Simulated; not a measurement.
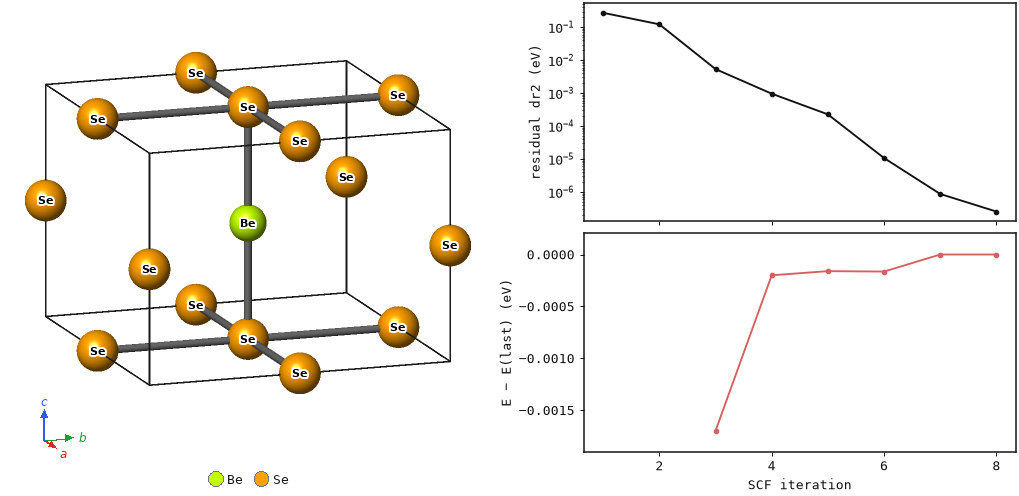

Beside the plot: the structure in its conventional cell.

The plot shows the SCF iterations of a calculation: density residual dr2, Harris–Foulkes energy less its last value. The starting density is a sum of atomic densities corrected by a trained network. The first two energies lie far off the scale and aren't drawn.

BeSe4 (5 atoms in the cell), run with an electronic-structure code.

```
crystal:
  lattice:
    - [5.367331945, 0.0, 0.0]
    - [0.0, 5.367331945, 0.0]
    - [0.0, 0.0, 4.018213704]
  atoms:
    - { symbol: Be, position: [0.5, 0.5, 0.5] }
    - { symbol: Se, position: [0.0, 0.0, 0.5] }
    - { symbol: Se, position: [0.0, 0.5, 0.0] }
    - { symbol: Se, position: [0.5, 0.0, 0.0] }
    - { symbol: Se, position: [0.5, 0.5, 0.0] }
  symmetry: { detect: false }
basis:
  ecutwfc: 420
kpoints:
  mp_grid: { grid: [8, 8, 10] }
hamiltonian:
  xc: pbe
scf:
  occupations: { method: gaussian, width: 0.1 }
output:
  forces: true
  eigenvalues: true
  stress: true
```

Command:
```bash
dft run input.yaml --threads 1 --pin off --max-ram 2560MiB --backend cpu --events-out ev --progress --plain --runs-dir out
```

> How did this run end?

It was still iterating, at step 8, when the time limit ended it. The residual is still falling at the last step (down to 2.6 × 10⁻⁷). From the first spectrum the program read the system as a metal and chose the Kerker preconditioner.

Time and hardware: the run behind this (5 atoms in its input) was stopped at its time limit after 4 min of wall time on one thread of Arm Neoverse N1, with a peak memory of 1.1 GiB. The host was shared, and the program was a development build.
